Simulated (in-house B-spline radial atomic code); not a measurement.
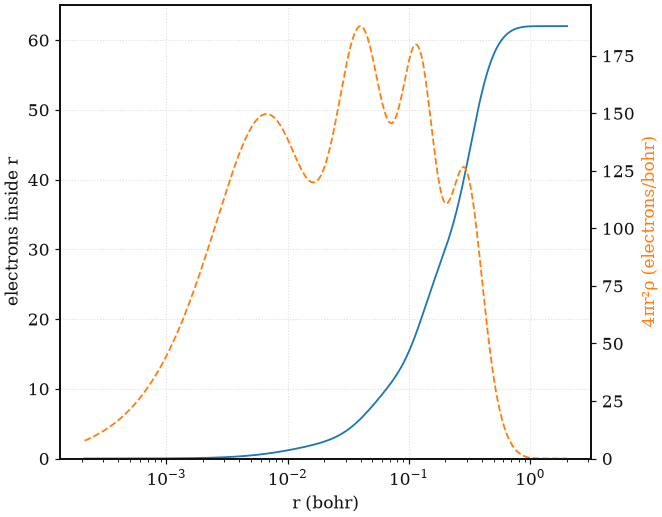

System: the americium ion Am³³⁺, configuration [Kr] 4d10 4f14 5s2. The calculation used an in-house B-spline radial code at this level: scalar-relativistic (spin-free one-electron X2C) PBEsol, spin-polarised, spherical fractional occupations, Fermi nucleus, basis-set limit. Radial functions and radii carry no picture-change correction.

The plot shows the number of electrons inside radius r (solid) and the radial density 4πr²ρ (dashed).

What does the plot show?

Answer. The count levels off at 62 electrons. Half of them lie within 0.208 bohr, 90 % within 0.450 bohr and 99 % within 0.708 bohr. The radial density has minima at 0.016, 0.071 and 0.20 bohr, where the count stands at 2.0, 10.9 and 30.5; these part the shells that the density resolves.

Timing: the calculation behind this needed 0.33 s on one thread (processor not recorded).
